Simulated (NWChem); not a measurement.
**Single-point calculation of SiH2OF2 (part 1 of 2)**

The run: single-point calculation of SiH2OF2, SMILES O[SiH](F)F. Method and program: TPSS/6-311+G**, RKS (NWChem 7.3.0).

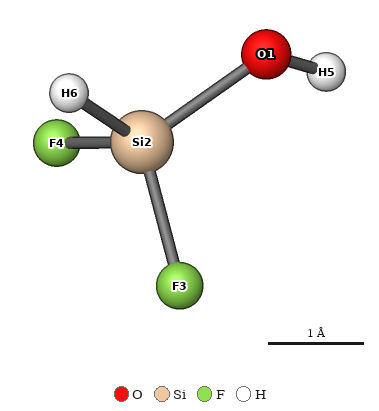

Fig. 1: The structure (ball-and-stick view, seen at a tilt; atoms are numbered from 1 in the order of the input).

Input:
```
start input
memory stack 880 mb heap 220 mb global 1100 mb
geometry noautosym nocenter noautoz
 O        0.020680       1.148550      -0.548720
 Si       0.114380      -0.225550       0.292880
 F        0.724780      -1.394450      -0.584720
 F       -1.322520      -0.729050       0.729780
 H       -0.484420       1.193650      -1.361820
 H        0.947080       0.006850       1.472580
 bqSi    -4.286480     0.779770    -0.614160
 bqH     -5.021910     0.943820    -1.893320
 bqH     -4.800340     1.754970     0.380320
 bqH     -2.839190     1.020210    -0.840990
 bqH     -4.484950    -0.599780    -0.102700
end
basis spherical bse
 O library 6-311+G**
 Si library 6-311+G**
 F library 6-311+G**
 H library 6-311+G**
 bqSi library Si 6-311+G**
 bqH library H 6-311+G**
end
dft
 xc xtpss03 ctpss03
 mult 1
 grid fine
 convergence energy 1e-08
 maxiter 100
 mulliken
 noprint "final vectors analysis"
end
task dft energy
```

Machine: 1 thread of AMD EPYC (Zen 5), 16 GiB of memory available, shared host.

Run as:
```bash
nwchem input.nw > input.out
```

What the program printed:
```
Northwest Computational Chemistry Package (NWChem) 7.3.0
             --------------------------------------------------------

           Job information
           ---------------

    nwchem branch   = 7.3.0
    use scalapack   = T
    input           = input.nw
    prefix          = input.
    data base       = ./input.db
    status          = startup
    nproc           =        1

           Memory information
           ------------------

    heap     =     28835840 doubles =      220.0 Mbytes
    stack    =    115343357 doubles =      880.0 Mbytes
    global   =    144179200 doubles =     1100.0 Mbytes (distinct from heap & stack)
    total    =    288358397 doubles =     2200.0 Mbytes
    verify   = yes
    hardfail = no

           Directory information
           ---------------------

  0 permanent = .
  0 scratch   = .

                                NWChem Input Module
                                -------------------

 Scaling coordinates for geometry "geometry" by  1.889725989
 (inverse scale =  0.529177249)

                             Geometry "geometry" -> ""
                             -------------------------

 Output coordinates in angstroms (scale by  1.889725989 to convert to a.u.)

  No.       Tag          Charge          X              Y              Z
 ---- ---------------- ---------- -------------- -------------- --------------
    1 O                    8.0000     0.02068000     1.14855000    -0.54872000
    2 Si                  14.0000     0.11438000    -0.22555000     0.29288000
    3 F                    9.0000     0.72478000    -1.39445000    -0.58472000
    4 F                    9.0000    -1.32252000    -0.72905000     0.72978000
    5 H                    1.0000    -0.48442000     1.19365000    -1.36182000
    6 H                    1.0000     0.94708000     0.00685000     1.47258000
    7 bqSi                 0.0000    -4.28648000     0.77977000    -0.61416000
    8 bqH                  0.0000    -5.02191000     0.94382000    -1.89332000
    9 bqH                  0.0000    -4.80034000     1.75497000     0.38032000
   10 bqH                  0.0000    -2.83919000     1.02021000    -0.84099000
   11 bqH                  0.0000    -4.48495000    -0.59978000    -0.10270000

      Atomic Mass
      -----------

      O                 15.994910
      Si                27.976930
      F                 18.998400
      H                  1.007825

 Effective nuclear repulsion energy (a.u.)     188.4139632957

            Nuclear Dipole moment (a.u.)
            ----------------------------
        X                 Y               Z
 ---------------- ---------------- ----------------
    -5.9530903983   -22.4505116621     2.1294566275

            XYZ format geometry
            -------------------
    11
 geometry
 O                     0.02068000     1.14855000    -0.54872000
 Si                    0.11438000    -0.22555000     0.29288000
 F                     0.72478000    -1.39445000    -0.58472000
 F                    -1.32252000    -0.72905000     0.72978000
 H                    -0.48442000     1.19365000    -1.36182000
 H                     0.94708000     0.00685000     1.47258000
 bqSi                 -4.28648000     0.77977000    -0.61416000
 bqH                  -5.02191000     0.94382000    -1.89332000
 bqH                  -4.80034000     1.75497000     0.38032000
 bqH                  -2.83919000     1.02021000    -0.84099000
 bqH                  -4.48495000    -0.59978000    -0.10270000

 ==============================================================================
                                internuclear distances
 ------------------------------------------------------------------------------
       center one      |      center two      | atomic units |  angstroms
 ------------------------------------------------------------------------------
    2 Si               |   1 O                |     3.05015  |     1.61407
    3 F                |   2 Si               |     2.99335  |     1.58401
    4 F                |   2 Si               |     2.99334  |     1.58401
    5 H                |   1 O                |     1.81088  |     0.95828
    6 H                |   2 Si               |     2.76384  |     1.46256
    8 bqH              |   7 bqSi             |     2.80548  |     1.48459
    9 bqH              |   7 bqSi             |     2.80550  |     1.48461
    9 bqH              |   8 bqH              |     4.58098  |     2.42415
   10 bqH              |   1 O                |     5.43793  |     2.87763
   10 bqH              |   2 Si               |     6.42539  |     3.40017
   10 bqH              |   4 F                |     5.28702  |     2.79777
   10 bqH              |   5 H                |     4.56919  |     2.41791
   10 bqH              |   7 bqSi             |     2.80541  |     1.48456
   10 bqH              |   8 bqH              |     4.58137  |     2.42436
   10 bqH              |   9 bqH              |     4.58140  |     2.42437
   11 bqH              |   7 bqSi             |     2.80555  |     1.48463
   11 bqH              |   8 bqH              |     4.58131  |     2.42432
   11 bqH              |   9 bqH              |     4.58142  |     2.42438
   11 bqH              |  10 bqH              |     4.58155  |     2.42445
 ------------------------------------------------------------------------------
                         number of included internuclear distances:         19
 ==============================================================================

 ==============================================================================
                                 internuclear angles
 ------------------------------------------------------------------------------
        center 1       |       center 2       |       center 3       |  degrees
 ------------------------------------------------------------------------------
    2 Si               |   1 O                |   5 H                |   120.87
    2 Si               |   1 O                |  10 bqH              |    94.17
    1 O                |   5 H                |  10 bqH              |   109.10
    1 O                |   2 Si               |   3 F                |   111.21
    1 O                |   2 Si               |   4 F                |   111.21
    1 O                |   2 Si               |   6 H                |   108.56
    2 Si               |   1 O                |  10 bqH              |    94.17
    3 F                |   2 Si               |   4 F                |   105.53
    3 F                |   2 Si               |   6 H                |   110.17
    3 F                |   2 Si               |  10 bqH              |   114.86
    4 F                |   2 Si               |   6 H                |   110.15
    2 Si               |   4 F                |  10 bqH              |    97.94
    6 H                |   2 Si               |  10 bqH              |   134.86
    2 Si               |   4 F                |  10 bqH              |    97.94
    1 O                |   5 H                |  10 bqH              |   109.10
    8 bqH              |   7 bqSi             |   9 bqH              |   109.46
    8 bqH              |   7 bqSi             |  10 bqH              |   109.47
    8 bqH              |   7 bqSi             |  11 bqH              |   109.47
    9 bqH              |   7 bqSi             |  10 bqH              |   109.48
    9 bqH              |   7 bqSi             |  11 bqH              |   109.47
   10 bqH              |   7 bqSi             |  11 bqH              |   109.48
    8 bqH              |   7 bqSi             |   9 bqH              |   109.46
    8 bqH              |   7 bqSi             |  10 bqH              |   109.47
    8 bqH              |   7 bqSi             |  11 bqH              |   109.47
    9 bqH              |   8 bqH              |  10 bqH              |    60.00
    9 bqH              |   8 bqH              |  11 bqH              |    60.00
   10 bqH              |   8 bqH              |  11 bqH              |    60.00
    9 bqH              |   7 bqSi             |   8 bqH              |   109.46
    9 bqH              |   7 bqSi             |  10 bqH              |   109.48
    9 bqH              |   7 bqSi             |  11 bqH              |   109.47
    9 bqH              |   8 bqH              |  10 bqH              |    60.00
    9 bqH              |   8 bqH              |  11 bqH              |    60.00
   10 bqH              |   9 bqH              |  11 bqH              |    60.00
   10 bqH              |   1 O                |   2 Si               |    94.17
    1 O                |  10 bqH              |   4 F                |    55.40
   10 bqH              |   5 H                |   1 O                |   109.10
    1 O                |  10 bqH              |   7 bqSi             |   163.86
    1 O                |  10 bqH              |   8 bqH              |   160.10
    1 O                |  10 bqH              |   9 bqH              |   137.67
    1 O                |  10 bqH              |  11 bqH              |   132.34
   10 bqH              |   4 F                |   2 Si               |    97.94
    2 Si               |  10 bqH              |   5 H                |    41.59
    2 Si               |  10 bqH              |   7 bqSi             |   137.44
    2 Si               |  10 bqH              |   8 bqH              |   156.25
    2 Si               |  10 bqH              |   9 bqH              |   130.22
    2 Si               |  10 bqH              |  11 bqH              |   104.08
    4 F                |  10 bqH              |   5 H                |    68.77
    4 F                |  10 bqH              |   7 bqSi             |   109.96
    4 F                |  10 bqH              |   8 bqH              |   135.40
    4 F                |  10 bqH              |   9 bqH              |   110.19
    4 F                |  10 bqH              |  11 bqH              |    77.25
    5 H                |  10 bqH              |   7 bqSi             |   173.70
    5 H                |  10 bqH              |   8 bqH              |   141.77
    5 H                |  10 bqH              |   9 bqH              |   151.00
    5 H                |  10 bqH              |  11 bqH              |   140.77
   10 bqH              |   7 bqSi             |   8 bqH              |   109.47
   10 bqH              |   7 bqSi             |   9 bqH              |   109.48
   10 bqH              |   7 bqSi             |  11 bqH              |   109.48
   10 bqH              |   8 bqH              |   9 bqH              |    60.00
   10 bqH              |   8 bqH              |  11 bqH              |    60.00
   10 bqH              |   9 bqH              |  11 bqH              |    60.00
   11 bqH              |   7 bqSi             |   8 bqH              |   109.47
   11 bqH              |   7 bqSi             |   9 bqH              |   109.47
   11 bqH              |   7 bqSi             |  10 bqH              |   109.48
   11 bqH              |   8 bqH              |   9 bqH              |    60.00
```

The NWChem run behind this (6 atoms in its input) took 25 s of wall time on one thread of AMD EPYC 9R45 (Zen 5). The machine was shared with other jobs, which can slow a run.
